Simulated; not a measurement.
# Run report: BHBrF$_{3}$, molecular dynamics (part 1 of 3)

System: BHBrF$_{3}$.
Method: RKS PBE0/def2-SVP.

It belongs to a series of runs on one base structure; here: dynamics from the highest image of the converged band. Figures and captions count atoms from 1; the log counts them from 0 in places.

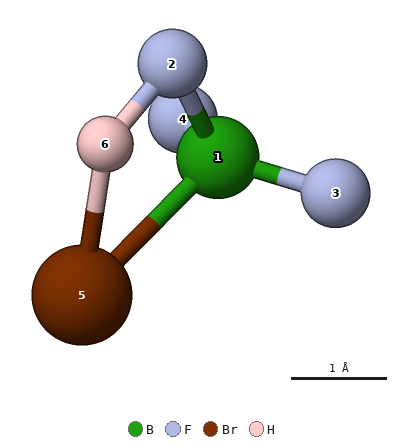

*The structure as given in the input (ball-and-stick view, seen at a tilt; atoms are numbered from 1 in the order of the input).*

Bond lengths as drawn: Br–H 1.71 Å, B–Br 2.19 Å, B–F 1.32 to 1.53 Å and F–H 1.15 Å.

### The input
```yaml
crystal:
  periodic: [false, false, false]
  atoms:
    - { symbol: B, position_ang: [0.012028, -0.223456, 0.035107] }
    - { symbol: F, position_ang: [0.009281, 0.089417, 1.537392] }
    - { symbol: F, position_ang: [1.145609, 0.163741, -0.513812] }
    - { symbol: F, position_ang: [-1.148533, 0.092197, -0.503136] }
    - { symbol: Br, position_ang: [0.080769, -2.350632, 0.558967] }
    - { symbol: H, position_ang: [0.045544, -1.054466, 1.677782] }
basis:
  gaussian: { orbitals: def2-SVP }
hamiltonian:
  xc: pbe0
md:
  timestep: 0.5
  n_steps: 200
  ensemble: nve
  temperature: 100.0
  initial_velocities: maxwell_boltzmann
  seed: 6646
```

Hardware: 2 threads of Arm Neoverse V1, 24 GiB of memory available, shared host.

Launch command:
```bash
dft run input.yaml --threads 2 --pin off --max-ram 3072MiB --backend cpu --events-out ev --progress --plain --runs-dir out
```

### What the program printed
```
Engine: dft, aarch64-unknown-linux-gnu
Functional definition: PBE0
  parameter a = 0.25
  parameter kappa = 0.804
  parameter beta = 0.06672455060314922
  exchange = (1 - a)*pbe_x(kappa = kappa, mu = beta*pi^2/3) + a*exact_x
  correlation = pbe_c(beta = beta)
972 factors; integrals over basis functions are off by at most 3.5e-4 eV
mean field evaluation 1: about -78859.1504 eV, gradient 3.8e1 eV
mean field evaluation 2: about -78857.3886 eV, gradient 5.2e1 eV
mean field evaluation 4: about -78861.2790 eV, gradient 9.2e-1 eV
mean field evaluation 8: about -78861.3344 eV, gradient 6.1e-2 eV
mean field -78861.33443990 eV, -2898.1005865339 hartree, gradient 1.1e-5 eV, S^2 0.000000; 0 other end points of the search recorded, 0 dependent functions left out
the calculation of the forces begins
reference -78861.33446001 eV, -2898.1005872731 hartree; 34, 34 occupied and 59, 59 virtual orbitals, 972 factors
md step     0: t =     0.00 fs  T =   100.0 K  F+E_penalty+E_count = -78861.33443990 eV  E_kin = 0.051704 eV  conserved = -78861.28273590 eV  (25 SCF iters)
these checks for a lower state are left out or cut short: starts, cluster_reference, orbital_swaps, neighbouring_geometries, increment
972 factors; integrals over basis functions are off by at most 3.5e-4 eV
mean field evaluation 16: about -78861.2795 eV, gradient 4.9e-1 eV
mean field -78861.33422532 eV, -2898.1005786481 hartree, gradient 2.0e-5 eV, S^2 0.000000; 0 other end points of the search recorded, 0 dependent functions left out
the calculation of the forces begins
reference -78861.33424544 eV, -2898.1005793877 hartree; 34, 34 occupied and 59, 59 virtual orbitals, 972 factors
md step     1: t =     0.50 fs  T =    99.6 K  F+E_penalty+E_count = -78861.33422532 eV  E_kin = 0.051490 eV  conserved = -78861.28273488 eV  (24 SCF iters)
[... from here on the SCF iterations and repeated set-up lines of each step are left out, up to the last step ...]
md step     2: t =     1.00 fs  T =    98.4 K  F+E_penalty+E_count = -78861.33359947 eV  E_kin = 0.050867 eV  conserved = -78861.28273224 eV  (24 SCF iters)
md step     3: t =     1.50 fs  T =    96.5 K  F+E_penalty+E_count = -78861.33260692 eV  E_kin = 0.049879 eV  conserved = -78861.28272773 eV  (24 SCF iters)
md step     4: t =     2.00 fs  T =    94.0 K  F+E_penalty+E_count = -78861.33131947 eV  E_kin = 0.048598 eV  conserved = -78861.28272178 eV  (24 SCF iters)
md step     5: t =     2.50 fs  T =    91.1 K  F+E_penalty+E_count = -78861.32983163 eV  E_kin = 0.047117 eV  conserved = -78861.28271470 eV  (24 SCF iters)
md step     6: t =     3.00 fs  T =    88.1 K  F+E_penalty+E_count = -78861.32825605 eV  E_kin = 0.045549 eV  conserved = -78861.28270681 eV  (23 SCF iters)
md step     7: t =     3.50 fs  T =    85.1 K  F+E_penalty+E_count = -78861.32671826 eV  E_kin = 0.044020 eV  conserved = -78861.28269847 eV  (23 SCF iters)
md step     8: t =     4.00 fs  T =    82.5 K  F+E_penalty+E_count = -78861.32535105 eV  E_kin = 0.042661 eV  conserved = -78861.28269000 eV  (23 SCF iters)
md step     9: t =     4.50 fs  T =    80.5 K  F+E_penalty+E_count = -78861.32428960 eV  E_kin = 0.041608 eV  conserved = -78861.28268206 eV  (23 SCF iters)
md step    10: t =     5.00 fs  T =    79.3 K  F+E_penalty+E_count = -78861.32366538 eV  E_kin = 0.040991 eV  conserved = -78861.28267414 eV  (23 SCF iters)
md step    11: t =     5.50 fs  T =    79.2 K  F+E_penalty+E_count = -78861.32360488 eV  E_kin = 0.040938 eV  conserved = -78861.28266674 eV  (23 SCF iters)
md step    12: t =     6.00 fs  T =    80.4 K  F+E_penalty+E_count = -78861.32422598 eV  E_kin = 0.041566 eV  conserved = -78861.28266004 eV  (23 SCF iters)
md step    13: t =     6.50 fs  T =    83.1 K  F+E_penalty+E_count = -78861.32563716 eV  E_kin = 0.042983 eV  conserved = -78861.28265372 eV  (31 SCF iters)
md step    14: t =     7.00 fs  T =    87.6 K  F+E_penalty+E_count = -78861.32793910 eV  E_kin = 0.045291 eV  conserved = -78861.28264776 eV  (31 SCF iters)
md step    15: t =     7.50 fs  T =    94.0 K  F+E_penalty+E_count = -78861.33122654 eV  E_kin = 0.048584 eV  conserved = -78861.28264211 eV  (31 SCF iters)
md step    16: t =     8.00 fs  T =   102.4 K  F+E_penalty+E_count = -78861.33559109 eV  E_kin = 0.052955 eV  conserved = -78861.28263643 eV  (32 SCF iters)
md step    17: t =     8.50 fs  T =   113.1 K  F+E_penalty+E_count = -78861.34112530 eV  E_kin = 0.058494 eV  conserved = -78861.28263090 eV  (31 SCF iters)
md step    18: t =     9.00 fs  T =   126.3 K  F+E_penalty+E_count = -78861.34792407 eV  E_kin = 0.065299 eV  conserved = -78861.28262520 eV  (31 SCF iters)
md step    19: t =     9.50 fs  T =   142.1 K  F+E_penalty+E_count = -78861.35608620 eV  E_kin = 0.073466 eV  conserved = -78861.28261993 eV  (27 SCF iters)
md step    20: t =    10.00 fs  T =   160.7 K  F+E_penalty+E_count = -78861.36570937 eV  E_kin = 0.083094 eV  conserved = -78861.28261572 eV  (31 SCF iters)
md step    21: t =    10.50 fs  T =   182.3 K  F+E_penalty+E_count = -78861.37688121 eV  E_kin = 0.094267 eV  conserved = -78861.28261446 eV  (31 SCF iters)
md step    22: t =    11.00 fs  T =   207.0 K  F+E_penalty+E_count = -78861.38965929 eV  E_kin = 0.107041 eV  conserved = -78861.28261811 eV  (31 SCF iters)
md step    23: t =    11.50 fs  T =   234.8 K  F+E_penalty+E_count = -78861.40404361 eV  E_kin = 0.121414 eV  conserved = -78861.28262944 eV  (32 SCF iters)
md step    24: t =    12.00 fs  T =   265.5 K  F+E_penalty+E_count = -78861.41993995 eV  E_kin = 0.137288 eV  conserved = -78861.28265218 eV  (31 SCF iters)
md step    25: t =    12.50 fs  T =   298.7 K  F+E_penalty+E_count = -78861.43711804 eV  E_kin = 0.154429 eV  conserved = -78861.28268878 eV  (31 SCF iters)
md step    26: t =    13.00 fs  T =   333.5 K  F+E_penalty+E_count = -78861.45518123 eV  E_kin = 0.172442 eV  conserved = -78861.28273958 eV  (30 SCF iters)
md step    27: t =    13.50 fs  T =   369.0 K  F+E_penalty+E_count = -78861.47356888 eV  E_kin = 0.190768 eV  conserved = -78861.28280135 eV  (30 SCF iters)
md step    28: t =    14.00 fs  T =   403.8 K  F+E_penalty+E_count = -78861.49161991 eV  E_kin = 0.208756 eV  conserved = -78861.28286363 eV  (30 SCF iters)
md step    29: t =    14.50 fs  T =   436.8 K  F+E_penalty+E_count = -78861.50873207 eV  E_kin = 0.225824 eV  conserved = -78861.28290801 eV  (30 SCF iters)
md step    30: t =    15.00 fs  T =   467.5 K  F+E_penalty+E_count = -78861.52462628 eV  E_kin = 0.241715 eV  conserved = -78861.28291136 eV  (30 SCF iters)
md step    31: t =    15.50 fs  T =   496.7 K  F+E_penalty+E_count = -78861.53967096 eV  E_kin = 0.256817 eV  conserved = -78861.28285354 eV  (30 SCF iters)
md step    32: t =    16.00 fs  T =   526.9 K  F+E_penalty+E_count = -78861.55514282 eV  E_kin = 0.272412 eV  conserved = -78861.28273042 eV  (30 SCF iters)
md step    33: t =    16.50 fs  T =   562.2 K  F+E_penalty+E_count = -78861.57323167 eV  E_kin = 0.290663 eV  conserved = -78861.28256843 eV  (30 SCF iters)
md step    34: t =    17.00 fs  T =   607.7 K  F+E_penalty+E_count = -78861.59660940 eV  E_kin = 0.314186 eV  conserved = -78861.28242385 eV  (30 SCF iters)
md step    35: t =    17.50 fs  T =   667.6 K  F+E_penalty+E_count = -78861.62756655 eV  E_kin = 0.345200 eV  conserved = -78861.28236629 eV  (30 SCF iters)
md step    36: t =    18.00 fs  T =   743.7 K  F+E_penalty+E_count = -78861.66698737 eV  E_kin = 0.384543 eV  conserved = -78861.28244393 eV  (30 SCF iters)
md step    37: t =    18.50 fs  T =   833.6 K  F+E_penalty+E_count = -78861.71365883 eV  E_kin = 0.431002 eV  conserved = -78861.28265710 eV  (27 SCF iters)
md step    38: t =    19.00 fs  T =   931.0 K  F+E_penalty+E_count = -78861.76431729 eV  E_kin = 0.481366 eV  conserved = -78861.28295085 eV  (30 SCF iters)
md step    39: t =    19.50 fs  T =  1027.5 K  F+E_penalty+E_count = -78861.81448885 eV  E_kin = 0.531246 eV  conserved = -78861.28324272 eV  (30 SCF iters)
md step    40: t =    20.00 fs  T =  1114.6 K  F+E_penalty+E_count = -78861.85974103 eV  E_kin = 0.576282 eV  conserved = -78861.28345918 eV  (30 SCF iters)
md step    41: t =    20.50 fs  T =  1186.1 K  F+E_penalty+E_count = -78861.89680784 eV  E_kin = 0.613246 eV  conserved = -78861.28356139 eV  (30 SCF iters)
md step    42: t =    21.00 fs  T =  1239.1 K  F+E_penalty+E_count = -78861.92420107 eV  E_kin = 0.640651 eV  conserved = -78861.28354983 eV  (30 SCF iters)
md step    43: t =    21.50 fs  T =  1274.1 K  F+E_penalty+E_count = -78861.94222795 eV  E_kin = 0.658775 eV  conserved = -78861.28345259 eV  (30 SCF iters)
md step    44: t =    22.00 fs  T =  1294.4 K  F+E_penalty+E_count = -78861.95257829 eV  E_kin = 0.669271 eV  conserved = -78861.28330763 eV  (30 SCF iters)
md step    45: t =    22.50 fs  T =  1304.7 K  F+E_penalty+E_count = -78861.95773221 eV  E_kin = 0.674581 eV  conserved = -78861.28315119 eV  (30 SCF iters)
md step    46: t =    23.00 fs  T =  1310.1 K  F+E_penalty+E_count = -78861.96038511 eV  E_kin = 0.677375 eV  conserved = -78861.28301043 eV  (30 SCF iters)
md step    47: t =    23.50 fs  T =  1315.4 K  F+E_penalty+E_count = -78861.96299922 eV  E_kin = 0.680097 eV  conserved = -78861.28290220 eV  (30 SCF iters)
md step    48: t =    24.00 fs  T =  1324.2 K  F+E_penalty+E_count = -78861.96750858 eV  E_kin = 0.684674 eV  conserved = -78861.28283494 eV  (30 SCF iters)
md step    49: t =    24.50 fs  T =  1339.1 K  F+E_penalty+E_count = -78861.97515916 eV  E_kin = 0.692349 eV  conserved = -78861.28281057 eV  (30 SCF iters)
md step    50: t =    25.00 fs  T =  1360.9 K  F+E_penalty+E_count = -78861.98645382 eV  E_kin = 0.703627 eV  conserved = -78861.28282706 eV  (30 SCF iters)
md step    51: t =    25.50 fs  T =  1389.2 K  F+E_penalty+E_count = -78862.00117028 eV  E_kin = 0.718291 eV  conserved = -78861.28287927 eV  (30 SCF iters)
md step    52: t =    26.00 fs  T =  1422.5 K  F+E_penalty+E_count = -78862.01843897 eV  E_kin = 0.735481 eV  conserved = -78861.28295801 eV  (30 SCF iters)
md step    53: t =    26.50 fs  T =  1458.0 K  F+E_penalty+E_count = -78862.03689230 eV  E_kin = 0.753844 eV  conserved = -78861.28304867 eV  (30 SCF iters)
md step    54: t =    27.00 fs  T =  1492.7 K  F+E_penalty+E_count = -78862.05490742 eV  E_kin = 0.771778 eV  conserved = -78861.28312959 eV  (30 SCF iters)
md step    55: t =    27.50 fs  T =  1523.6 K  F+E_penalty+E_count = -78862.07095445 eV  E_kin = 0.787780 eV  conserved = -78861.28317476 eV  (26 SCF iters)
md step    56: t =    28.00 fs  T =  1548.9 K  F+E_penalty+E_count = -78862.08400844 eV  E_kin = 0.800847 eV  conserved = -78861.28316099 eV  (30 SCF iters)
md step    57: t =    28.50 fs  T =  1568.2 K  F+E_penalty+E_count = -78862.09391977 eV  E_kin = 0.810843 eV  conserved = -78861.28307669 eV  (30 SCF iters)
md step    58: t =    29.00 fs  T =  1583.4 K  F+E_penalty+E_count = -78862.10159219 eV  E_kin = 0.818657 eV  conserved = -78861.28293558 eV  (30 SCF iters)
md step    59: t =    29.50 fs  T =  1597.6 K  F+E_penalty+E_count = -78862.10878241 eV  E_kin = 0.826000 eV  conserved = -78861.28278288 eV  (30 SCF iters)
md step    60: t =    30.00 fs  T =  1614.5 K  F+E_penalty+E_count = -78862.11745304 eV  E_kin = 0.834767 eV  conserved = -78861.28268588 eV  (30 SCF iters)
md step    61: t =    30.50 fs  T =  1636.5 K  F+E_penalty+E_count = -78862.12884964 eV  E_kin = 0.846161 eV  conserved = -78861.28268868 eV  (30 SCF iters)
md step    62: t =    31.00 fs  T =  1663.2 K  F+E_penalty+E_count = -78862.14276967 eV  E_kin = 0.859964 eV  conserved = -78861.28280520 eV  (30 SCF iters)
md step    63: t =    31.50 fs  T =  1691.1 K  F+E_penalty+E_count = -78862.15736709 eV  E_kin = 0.874357 eV  conserved = -78861.28300967 eV  (32 SCF iters)
md step    64: t =    32.00 fs  T =  1714.4 K  F+E_penalty+E_count = -78862.16963424 eV  E_kin = 0.886404 eV  conserved = -78861.28323035 eV  (42 SCF iters)
md step    65: t =    32.50 fs  T =  1727.1 K  F+E_penalty+E_count = -78862.17640208 eV  E_kin = 0.893005 eV  conserved = -78861.28339749 eV  (44 SCF iters)
md step    66: t =    33.00 fs  T =  1725.0 K  F+E_penalty+E_count = -78862.17535338 eV  E_kin = 0.891887 eV  conserved = -78861.28346669 eV  (44 SCF iters)
md step    67: t =    33.50 fs  T =  1706.3 K  F+E_penalty+E_count = -78862.16567712 eV  E_kin = 0.882249 eV  conserved = -78861.28342778 eV  (34 SCF iters)
md step    68: t =    34.00 fs  T =  1672.8 K  F+E_penalty+E_count = -78862.14821214 eV  E_kin = 0.864911 eV  conserved = -78861.28330099 eV  (34 SCF iters)
md step    69: t =    34.50 fs  T =  1628.6 K  F+E_penalty+E_count = -78862.12515613 eV  E_kin = 0.842037 eV  conserved = -78861.28311951 eV  (33 SCF iters)
md step    70: t =    35.00 fs  T =  1579.4 K  F+E_penalty+E_count = -78862.09954727 eV  E_kin = 0.816629 eV  conserved = -78861.28291807 eV  (34 SCF iters)
md step    71: t =    35.50 fs  T =  1531.7 K  F+E_penalty+E_count = -78862.07470782 eV  E_kin = 0.791971 eV  conserved = -78861.28273652 eV  (29 SCF iters)
md step    72: t =    36.00 fs  T =  1491.4 K  F+E_penalty+E_count = -78862.05371426 eV  E_kin = 0.771129 eV  conserved = -78861.28258498 eV  (34 SCF iters)
md step    73: t =    36.50 fs  T =  1463.3 K  F+E_penalty+E_count = -78862.03905977 eV  E_kin = 0.756575 eV  conserved = -78861.28248483 eV  (34 SCF iters)
md step    74: t =    37.00 fs  T =  1450.4 K  F+E_penalty+E_count = -78862.03237252 eV  E_kin = 0.749927 eV  conserved = -78861.28244542 eV  (33 SCF iters)
md step    75: t =    37.50 fs  T =  1454.0 K  F+E_penalty+E_count = -78862.03426958 eV  E_kin = 0.751799 eV  conserved = -78861.28247015 eV  (34 SCF iters)
md step    76: t =    38.00 fs  T =  1473.3 K  F+E_penalty+E_count = -78862.04430206 eV  E_kin = 0.761745 eV  conserved = -78861.28255663 eV  (34 SCF iters)
md step    77: t =    38.50 fs  T =  1505.3 K  F+E_penalty+E_count = -78862.06099829 eV  E_kin = 0.778302 eV  conserved = -78861.28269584 eV  (35 SCF iters)
md step    78: t =    39.00 fs  T =  1545.6 K  F+E_penalty+E_count = -78862.08201950 eV  E_kin = 0.799149 eV  conserved = -78861.28287018 eV  (32 SCF iters)
md step    79: t =    39.50 fs  T =  1588.7 K  F+E_penalty+E_count = -78862.10445242 eV  E_kin = 0.821400 eV  conserved = -78861.28305205 eV  (34 SCF iters)
md step    80: t =    40.00 fs  T =  1628.6 K  F+E_penalty+E_count = -78862.12525422 eV  E_kin = 0.842049 eV  conserved = -78861.28320569 eV  (33 SCF iters)
md step    81: t =    40.50 fs  T =  1660.5 K  F+E_penalty+E_count = -78862.14182279 eV  E_kin = 0.858531 eV  conserved = -78861.28329217 eV  (44 SCF iters)
md step    82: t =    41.00 fs  T =  1681.3 K  F+E_penalty+E_count = -78862.15259799 eV  E_kin = 0.869316 eV  conserved = -78861.28328204 eV  (44 SCF iters)
md step    83: t =    41.50 fs  T =  1691.0 K  F+E_penalty+E_count = -78862.15750774 eV  E_kin = 0.874337 eV  conserved = -78861.28317087 eV  (44 SCF iters)
md step    84: t =    42.00 fs  T =  1692.4 K  F+E_penalty+E_count = -78862.15802822 eV  E_kin = 0.875037 eV  conserved = -78861.28299103 eV  (44 SCF iters)
md step    85: t =    42.50 fs  T =  1690.2 K  F+E_penalty+E_count = -78862.15669105 eV  E_kin = 0.873882 eV  conserved = -78861.28280898 eV  (44 SCF iters)
md step    86: t =    43.00 fs  T =  1689.2 K  F+E_penalty+E_count = -78862.15609505 eV  E_kin = 0.873394 eV  conserved = -78861.28270060 eV  (44 SCF iters)
md step    87: t =    43.50 fs  T =  1692.5 K  F+E_penalty+E_count = -78862.15778765 eV  E_kin = 0.875073 eV  conserved = -78861.28271464 eV  (32 SCF iters)
md step    88: t =    44.00 fs  T =  1699.5 K  F+E_penalty+E_count = -78862.16155053 eV  E_kin = 0.878705 eV  conserved = -78861.28284585 eV  (44 SCF iters)
md step    89: t =    44.50 fs  T =  1706.7 K  F+E_penalty+E_count = -78862.16547319 eV  E_kin = 0.882435 eV  conserved = -78861.28303794 eV  (44 SCF iters)
```

The PBE0/def2-SVP dynamics run behind this (6 atoms in its input) took 8 min of wall time on 2 threads of Arm Neoverse V1. The machine was shared with other jobs. The program was a development build.
